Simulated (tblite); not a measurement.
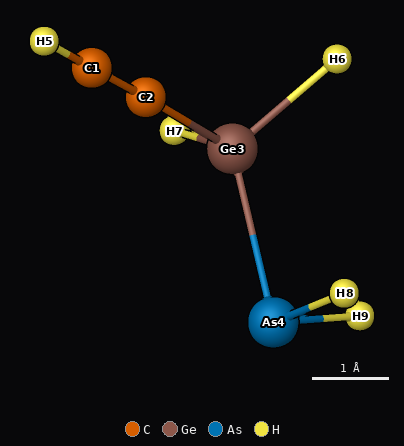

**Figure 1.** The structure (ball-and-stick view, seen at a tilt; atoms are numbered from 1 in the order of the input). Sticks mark near contacts. Bond lengths as drawn: As–Ge 2.38 Å, As–H 1.50 Å, C–C 1.20 Å, C–Ge 1.91 Å, C–H 1.05 Å and Ge–H 1.52 to 1.82 Å.

# Polarizability calculation, with input and output: C₂H₅AsGe

C₂H₅AsGe, SMILES C#[C][GeH2][AsH2], computed with GFN2-xTB, R-SCC (tblite 0.8.0).

A bond length was changed on purpose from its optimised value.

**Input (calc.py)**
```python
"""GFN2-xTB finite-field polarizability"""
import json
import numpy as np
from tblite.interface import Calculator
from tblite.library import ffi
from rdkit import Chem

mol = Chem.MolFromMolFile("molecule.sdf", removeHs=False, sanitize=False)
symbols = [a.GetSymbol() for a in mol.GetAtoms()]
numbers = np.array([a.GetAtomicNum() for a in mol.GetAtoms()])
positions = mol.GetConformer().GetPositions() / 0.5291772

def dipole(field):
    tb = Calculator("GFN2-xTB", numbers, positions, charge=0, uhf=0)
    tb.set("verbosity", 0)
    tb.set("accuracy", 0.01)
    tb.add("electric-field", ffi.new("double[3]", list(field)))
    return tb.singlepoint()

F = 0.002  # field step, atomic units
res = dipole([0.0, 0.0, 0.0])
alpha = np.array([(dipole(F * v).get('dipole') - dipole(-F * v).get('dipole')) / (2 * F) for v in np.eye(3)])
print(f"E = {res.get('energy'):.8f} Eh")
print("polarizability tensor (bohr^3)")
for row in alpha:
    print("".join(f"{v:12.4f}" for v in row))
w = np.linalg.eigvalsh((alpha + alpha.T) / 2)
print("principal values", np.round(w, 3), " isotropic %.3f" % w.mean())
out = {k: np.asarray(res.get(k)).tolist() for k in ("energy", "gradient", "charges", "dipole", "orbital-energies", "orbital-occupations")}
out.update(symbols=symbols, positions=(positions * 0.529177210903).tolist(), alpha=alpha.tolist())
json.dump(out, open("results.json", "w"))
```

**File molecule.sdf**
```

     RDKit          3D

  9  8  0  0  0  0  0  0  0  0999 V2000
    1.6893   -0.2985   -1.9826 C   0  0  0  0  0  0  0  0  0  0  0  0
    1.0274    0.1028   -1.0617 C   0  0  0  0  0  0  0  0  0  0  0  0
   -0.0488    0.6635    0.4082 Ge  0  0  0  0  0  4  0  0  0  0  0  0
   -0.9229   -1.2044    1.6058 As  0  0  0  0  0  3  0  0  0  0  0  0
    2.2760   -0.6354   -2.7902 H   0  0  0  0  0  0  0  0  0  0  0  0
   -1.2477    1.8229   -0.3228 H   0  0  0  0  0  0  0  0  0  0  0  0
    0.8739    1.5405    1.2333 H   0  0  0  0  0  0  0  0  0  0  0  0
   -1.9103   -1.4746    0.5069 H   0  0  0  0  0  0  0  0  0  0  0  0
   -1.9370   -0.3231    2.2812 H   0  0  0  0  0  0  0  0  0  0  0  0
  2  1  3  0
  3  2  1  0
  4  3  1  0
  5  1  1  0
  6  3  1  0
  7  3  1  0
  8  4  1  0
  9  4  1  0
M  END
$$$$
```

Launch command:
```bash
python calc.py
```

**The program's output**
```
E = -11.02868918 Eh
polarizability tensor (bohr^3)
     83.3745      1.5568    -19.1046
      1.5566     88.4062     -3.9740
    -19.1050     -3.9748     94.9469
principal values [ 69.133  87.682 109.913]  isotropic 88.909
```

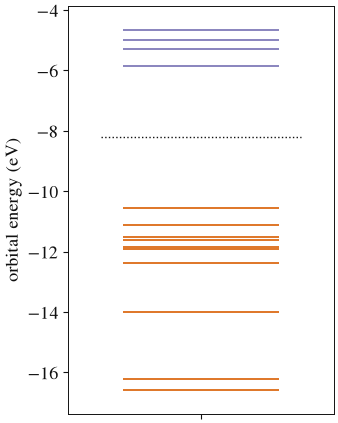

**Figure 2.** Orbital energies near the frontier; the dotted line parts filled from empty levels, and levels within 0.02 eV of each other stand side by side. Highest filled −10.56 eV, lowest empty −5.85 eV, 4.71 eV apart.

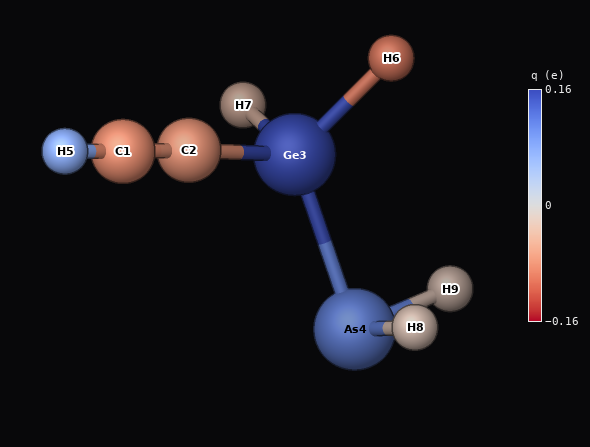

**Figure 3.** Mulliken charges, as the colour of each atom (ball-and-stick view, seen at a tilt; atoms are numbered from 1 in the order of the input). By element: C −0.08, Ge +0.15, As +0.11 and H −0.10 to +0.08 e.

**Results in brief**

```csv
quantity,value
outcome,converged
total energy,−11.028689 hartree
basis functions,31
largest force,1.583 eV/Å
HOMO,−10.56 eV
LUMO,−5.85 eV
dipole moment,1.39 D
hardware,"1 thread of Arm Neoverse V1, 24 GiB of memory available, shared host"
peak memory,0.12 GiB
```

The tblite run behind this (9 atoms in its input) took 0.26 s on one thread of Arm Neoverse V1. The machine was shared with other jobs, which can slow a run.
